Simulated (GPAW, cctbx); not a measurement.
## How far are the atoms of Cu2IrCl6 from free atoms?

Question: by how much does bonding change the X-ray structure factors of Cu2IrCl6, and what does a routine refinement make of it?

The start was made by putting kin elements into a known structure type; the compound need not exist, or be stable, in this form. All numbers below are calculated.

**1. Relax the structure**

The density hangs on the geometry, so cell and atoms are relaxed first, with the symmetry held. The cutoff is set higher than for the density because stress converges slowly with plane waves.

Settings: GPAW 26.7.0, PBE, 570 eV, 3×3×3 k-points, Fermi–Dirac width 0.05 eV, BFGS to 0.03 eV/Å.

```text
cell
1.0
     0.000000000    4.633000000    4.633000000
     4.633000000    0.000000000    4.633000000
     4.633000000    4.633000000    0.000000000
Ir Cu Cl
1 2 6
Direct
0.000000000 0.000000000 0.000000000
0.250000000 0.250000000 0.250000000
0.750000000 0.750000000 0.750000000
0.764900000 0.235100000 0.764900000
0.235100000 0.764900000 0.764900000
0.235100000 0.764900000 0.235100000
0.764900000 0.235100000 0.235100000
0.764900000 0.764900000 0.235100000
0.235100000 0.235100000 0.764900000
```

```console
$ OMP_NUM_THREADS=1 mpirun -n 4 gpaw python run.py > gpaw.log
```

```text
BFGS:    0      -26.911738        2.893665
BFGS:    1      -27.522356        1.646715
BFGS:    2      -27.865408        0.310850
BFGS:    3      -27.880737        0.047441
BFGS:    4      -27.881098        0.029747
cell  6.5873 6.5873 6.5873  60.00 60.00 60.00
volume 202.121 A^3, largest force 0.006 eV/A, largest stress 0.21 GPa
```

After 4 steps the volume has changed by +1.6 % and the energy by -0.969 eV; the largest stress left is 0.21 GPa. It took 65 s on 4 cores of Arm Neoverse V2 (shared host), peak memory 1.3 GiB.

Relaxed structure: Fm-3m (no. 225), a = 9.3159 Å, b = 9.3159 Å, c = 9.3159 Å, α = 90.00°, β = 90.00°, γ = 90.00°.

```csv
atom,mult.,x,y,z
Ir1,4,0,0,0
Cu1,8,1/4,3/4,3/4
Cl1,24,1/2,0.2529,0
```

**2. Density and charge transfer**

X-rays see the whole electron density, so the PAW density is rebuilt with its core regions. Subtracting spherical free atoms from the same code cancels the cores and leaves the deformation density Δρ, the part due to bonding.

Settings: PBE, 450 eV, 4×4×4 k-points, Fermi–Dirac width 0.05 eV; primitive cell of 9 atoms.

```console
$ OMP_NUM_THREADS=1 mpirun -n 4 gpaw python run.py > gpaw.log
```

```text
|iter:   1|       0s |  -29.982677 | -0.03 |       |
|iter:   2|       2s |  -29.081232 | -1.10 | -1.20 |
|iter:   3|       3s |  -29.134454 | -0.79 | -1.25 |
...
|iter:  10|      11s |  -27.665286c| -5.08 | -3.26 |
|iter:  11|      12s |  -27.665242c| -6.27 | -4.13c|
|iter:  12|      13s |  -27.665243c| -7.42c| -4.66c|
```

```text
grid (70, 70, 70)  electrons 237.000  moved by bonding 1.721 e
deformation density beyond 0.5 A of the nuclei: max 0.507, min -0.803 e/A^3
atom        x       y       z   Voronoi charge  moment
Ir1    0.0000  0.0000  0.0000      0.125       0.00
Cu2    0.2500  0.2500  0.2500      0.385       0.00
Cu3    0.7500  0.7500  0.7500      0.385       0.00
Cl4    0.7529  0.2471  0.7529     -0.149       0.00
Cl5    0.2471  0.7529  0.7529     -0.149       0.00
Cl6    0.2471  0.7529  0.2471     -0.149       0.00
Cl7    0.7529  0.2471  0.2471     -0.149       0.00
Cl8    0.7529  0.7529  0.2471     -0.149       0.00
Cl9    0.2471  0.2471  0.7529     -0.149       0.00
mean inner potential of superposed free atoms 12.322 V
total magnetic moment 0.000 muB
```

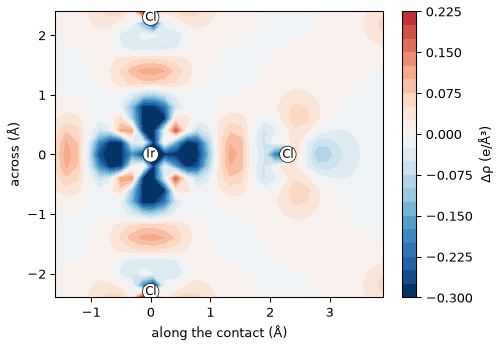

Deformation density in a plane through the shortest contact of the Ir atom at the origin; red gains electrons, blue loses them.

Cl gains most (-0.15 e) and Cu loses most (+0.39 e), as electronegativity suggests. Such charges fall far short of formal ones, since overlapping free atoms already put density on their neighbours. Along the shortest contact from the Ir atom at the map's origin, Ir–Cl at 2.30 Å, Δρ is +0.03 e/Å³ at the midpoint and highest, +0.12, 1.37 Å from Ir (points within 0.5 Å of a nucleus left out): little sits at the middle, as in a polar contact, whose build-up shifts to the more electronegative atom. At the midpoints of other shortest contacts it is -0.01 (Cl–Cl, 3.25 Å) and 0.00 (Cu–Cl, 3.29 Å) e/Å³. Point values carry grid noise of about 0.01 e/Å³. The run needed 12 iterations, 20 s.

**3. Structure factors**

The Fourier components of Δρ, added to those of the free atoms, give the static X-ray structure factors; the Mott–Bethe relation turns them into the Fourier components V of the potential that fast electrons feel.

```text
static structure factors of the conventional cell: F in electrons, V (Mott-Bethe) in volts
   h  k  l      d  |F| table  |F| free   |F| DFT   change   |V| free  |V| DFT  change %
   1  1  1  5.3785   300.260   300.328   300.519    0.191     2.490    2.459     -1.3
   0  2  0  4.6579   194.727   195.127   196.917    1.790     2.087    1.867    -10.6
   0  2  2  3.2937   370.096   369.190   366.863   -2.327     2.152    2.295      6.6
   1  3  1  2.8088   265.774   265.564   265.820    0.256     1.786    1.775     -0.6
   2  2  2  2.6893   225.255   224.757   225.684    0.927     4.386    4.348     -0.9
   0  4  0  2.3290   717.456   716.338   716.803    0.465     7.112    7.098     -0.2
   1  3  3  2.1372   242.215   241.881   241.444   -0.437     1.388    1.400      0.8
   0  4  2  2.0831   158.864   160.040   160.084    0.044     1.271    1.270     -0.1
   2  4  2  1.9016   328.695   326.926   327.792    0.866     1.576    1.559     -1.1
   3  3  3  1.7928   223.834   223.522   222.742   -0.779     1.129    1.143      1.3
   1  5  1  1.7928   247.352   247.090   246.847   -0.243     1.429    1.433      0.3
   0  4  4  1.6468   615.876   615.028   614.881   -0.148     5.108    5.111      0.0
   1  5  3  1.5747   230.334   230.114   229.790   -0.324     1.200    1.205      0.4
   2  4  4  1.5526   145.504   146.355   145.910   -0.445     0.888    0.894      0.7
```

The largest X-ray change is -2.33 e on 022, 0.6 % of |F|. For electrons V goes as (Z − F)/g², so a change of F counts against Z − F, which is small at low angle and wherever the atoms' terms cancel: |V| of 020 moves by -10.6 % (2.09 to 1.87 V) against +0.9 % in |F|. The tabulated Hartree–Fock atoms differ from the free DFT atoms by up to 1.77 e, so the choice of reference atom matters too.

**4. Refining ordinary atoms against data with bonding**

Routine crystallography fits spherical atoms. To see the bias, intensities are simulated from tabulated atoms plus the DFT change ΔF, so that bonding alone can misfit (9376 reflections of the full sphere, merged to the counts below, to 0.45 Å, 1 % proportional noise plus counting noise, assumed isotropic U as listed, Δρ smeared by the mean U) and refined with cctbx over different ranges.

| range | data | R1 | GooF | U Ir1 (true 0.0026) | U Cu1 (true 0.0037) | U Cl1 (true 0.0044) | largest shift (Å) | Δρ max, min (e/Å³) |
| --- | --- | --- | --- | --- | --- | --- | --- | --- |
| all data | 285 | 0.0025 | 1.27 | 0.0026 | 0.0037 | 0.0044 | 0.0001 | 0.47, -0.77 |
| low resolution, d > 0.84 | 56 | 0.0025 | 1.63 | 0.0026 | 0.0036 | 0.0043 | 0.0008 | 0.13, -0.21 |
| high order, d < 0.75 | 209 | 0.0023 | 1.06 | 0.0026 | 0.0037 | 0.0044 | 0.0001 | 0.35, -0.53 |
| occupancies free, d > 0.7 | 90 | 0.0026 | 1.68 | 0.0026 | 0.0037 | 0.0045 | 0.0003 | 0.20, -0.44 |

With all data GooF is 1.27, diluted by the many high-angle data; the misfit shows at low resolution; the top residual peak lies 0.54 Å from Ir and 2.04 Å from Cl. No U is off by more than 3 s.u. at low resolution. With Ir1 held at 1 and the scale free, the other occupancies refine to Cu1 1.000(0.002) and Cl1 1.001(0.002), within three s.u. of full.

**5. Answer**

Bonding moves 1.72 e in the primitive cell of Cu2IrCl6 and changes the structure factors of the conventional cell in the table above by at most 2.33 e (022, 0.6 %), and among reflections above 2 % of the strongest by up to 0.9 % (020). The shortest bond, Ir–Cl, has Δρ = +0.03 e/Å³ at its midpoint, low for a shared bond; with the charge transfer this is a polar contact. With all data GooF is 1.27, diluted by the many high-angle data. Limits: static density, frozen cores, no spin–orbit coupling; no Hubbard U on Cu.

[Outputs are excerpts: Python notices, other lines and further rows are left out; steps that failed or that the build refused (PBEsol, TPSS) are not shown.]

[Logs are printed without paths, hosts, clocks, repeated set-up lines and the standing remarks that a program may print on its own settings, such as how far it seeks lower states.]
